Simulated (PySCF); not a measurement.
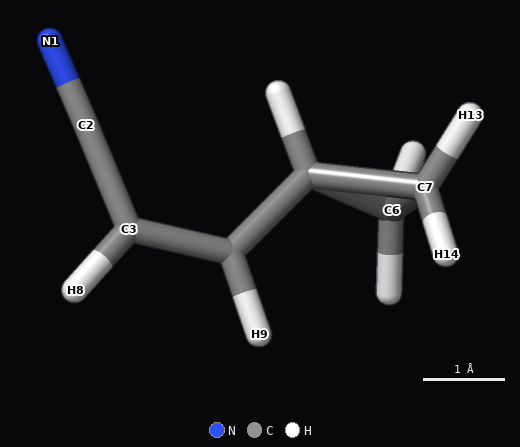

Fig. 1: The structure as given in the input (stick view, seen at a tilt; atoms are numbered from 1 in the order of the input). Bond lengths as drawn: C–C 1.34 to 1.51 Å, C–H 1.08 Å and C–N 1.15 Å.

C6H7N: NMR shielding calculation

System: C6H7N.
Method: GIAO PBE0/6-311G** NMR shielding, non-relativistic, IEF-PCM acetonitrile (PySCF 2.14.0).

The geometry comes from this level: GFN2-xTB. It belongs to a series of runs on one base structure; here: solvent acetonitrile; PBE0/6-311G**. Figures and captions count atoms from 1; the log counts them from 0 in places.

### Log
```
coarse grid: 11920 points
cycle   1  E = -287.2376014159  dE =  1.078e+00  |g| = 4.191e-01  |ddm| = 3.152e+00
cycle   2  E = -287.1748800744  dE =  6.272e-02  |g| = 6.976e-01  |ddm| = 1.034e+00
cycle   3  E = -287.2778148715  dE = -1.029e-01  |g| = 1.238e-01  |ddm| = 6.130e-01
cycle   4  E = -287.2811814566  dE = -3.367e-03  |g| = 3.450e-02  |ddm| = 9.980e-02
cycle   5  E = -287.2814392837  dE = -2.578e-04  |g| = 9.272e-03  |ddm| = 3.024e-02
cycle   6  E = -287.2814596243  dE = -2.034e-05  |g| = 1.839e-03  |ddm| = 8.802e-03
cycle   7  E = -287.2814603739  dE = -7.495e-07  |g| = 6.905e-04  |ddm| = 1.660e-03
final grid: 115848 points
cycle   8  E = -287.2721418458  dE = -3.900e-05  |g| = 6.891e-03  |ddm| = 3.451e-02
cycle   9  E = -287.2721411010  dE =  7.448e-07  |g| = 7.110e-03  |ddm| = 1.126e-02
cycle  10  E = -287.2721536273  dE = -1.253e-05  |g| = 8.482e-04  |ddm| = 5.456e-03
cycle  11  E = -287.2721537980  dE = -1.707e-07  |g| = 2.661e-04  |ddm| = 8.536e-04
cycle  12  E = -287.2721538127  dE = -1.471e-08  |g| = 1.139e-04  |ddm| = 2.101e-04
cycle  13  E = -287.2721538152  dE = -2.451e-09  |g| = 3.984e-05  |ddm| = 1.054e-04
cycle  14  E = -287.2721538155  dE = -3.050e-10  |g| = 1.130e-05  |ddm| = 2.982e-05
```

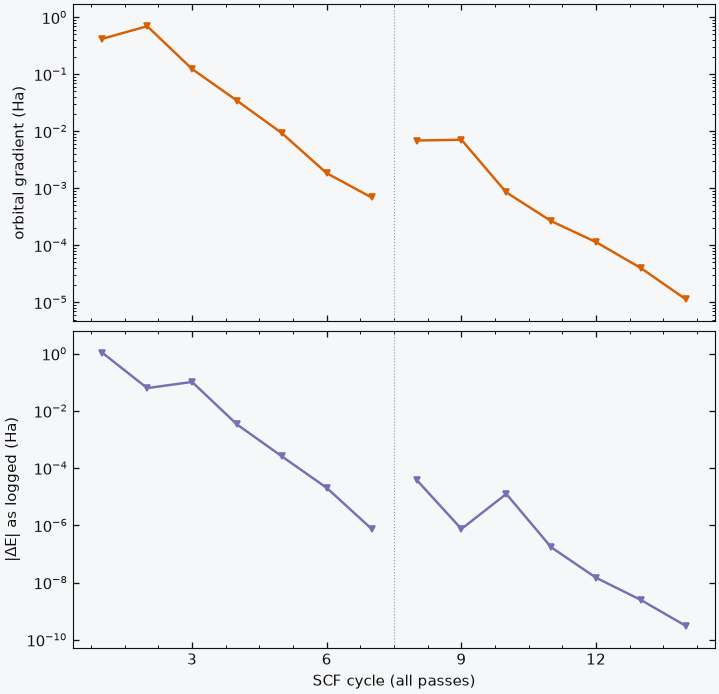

Fig. 2: Convergence of the self-consistent field: orbital gradient and size of the energy change against the SCF cycle. The dotted line marks the change from a coarse to the final integration grid. The first 7 cycles use a coarse grid, the final grid takes over at cycle 8, and the field converges after 14 cycles in all.

```
converged SCF energy = -287.2721538155

GIAO shielding tensors (ppm)
atom      isotropic    diamagn.    paramagn.     s11        s22        s33       span
  0 N      -25.433     347.141    -372.575   -174.476   -129.697    227.873    402.349
  1 C       65.948     257.374    -191.426    -47.173    -44.476    289.492    336.665
  2 C       94.144     252.184    -158.040     -3.127    123.865    161.693    164.821
  3 C       14.974     252.177    -237.203   -122.509     16.569    150.863    273.371
  4 C      168.229     248.519     -80.290    123.391    163.835    217.460     94.069
  5 C      178.658     251.661     -73.003    150.712    181.943    203.319     52.607
  6 C      178.711     251.674     -72.963    150.864    181.982    203.286     52.422
  7 H       26.504      27.252      -0.748     23.110     26.412     29.989      6.879
  8 H       25.348      30.971      -5.622     21.537     24.049     30.459      8.922
  9 H       29.728      33.912      -4.183     22.825     29.227     37.133     14.307
 10 H       31.192      31.284      -0.092     25.826     27.934     39.815     13.988
 11 H       30.828      31.102      -0.273     25.466     26.861     40.159     14.693
 12 H       30.831      31.111      -0.280     25.468     26.860     40.163     14.695
 13 H       31.192      31.286      -0.094     25.833     27.930     39.812     13.979
```

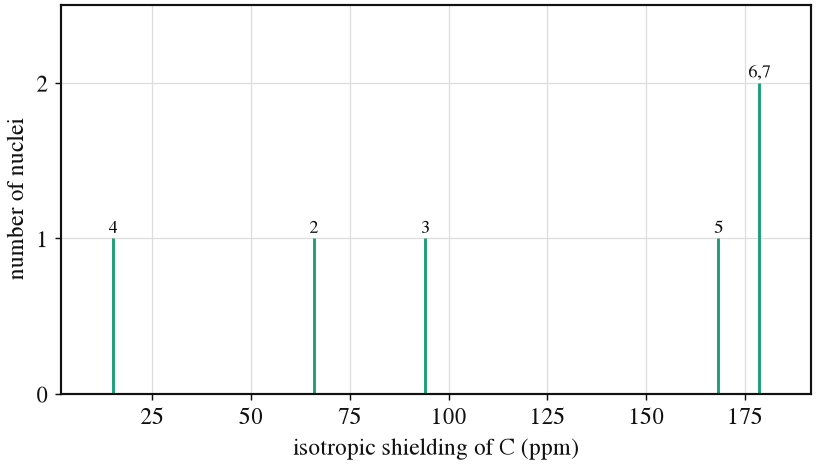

Fig. 3: Isotropic shieldings of the carbon nuclei in this fixed geometry, labelled by atom number; shielding grows to the right, so chemical shift grows to the left. The least shielded is C4 (15.0 ppm), the most shielded C7 (178.7 ppm).

The run was set up as follows.

### The input
```
{"job": {"kind": "nmr", "xc": "PBE0", "basis": "6-311G**", "solvent": "acetonitrile", "pop": false}, "charge": 0, "multiplicity": 1}
N      2.990559     1.621729    -0.923275
C      2.534980     0.684037    -0.442603
C      1.996694    -0.473052     0.146523
C      0.681797    -0.671176     0.298127
C     -0.350471     0.273456    -0.116708
C     -1.613176     0.382109     0.706953
C     -1.666235    -0.261975    -0.633269
H      2.722788    -1.204661     0.473739
H      0.335413    -1.587855     0.758127
H      0.024727     1.182950    -0.569656
H     -1.696782    -0.245221     1.581678
H     -2.042722     1.363691     0.831189
H     -2.131966     0.269165    -1.448466
H     -1.786283    -1.333670    -0.684524
```

The first line tells a small driver script what to run in PySCF; the rest is the geometry in Å.

Launched with:
```bash
OMP_NUM_THREADS=1 python <driver script> task.json out
```

### Summary

- outcome: converged
- total energy: −287.272154 hartree
- HOMO: −7.29 eV
- LUMO: −1.12 eV
- dipole moment: 5.99 D
- isotropic shielding, N: −25.4 ppm
- isotropic shielding, C: 15.0 to 178.7 ppm
- isotropic shielding, H: 25.3 to 31.2 ppm
- hardware: 1 CPU thread, shared host
- wall time: 12 s
- peak memory: 0.84 GiB

### Notes

Settings chosen away from the usual ones: solvent acetonitrile; PBE0/6-311G**.

Hardware used: one thread of Intel Xeon 6975P-C. The machine was shared with other jobs.
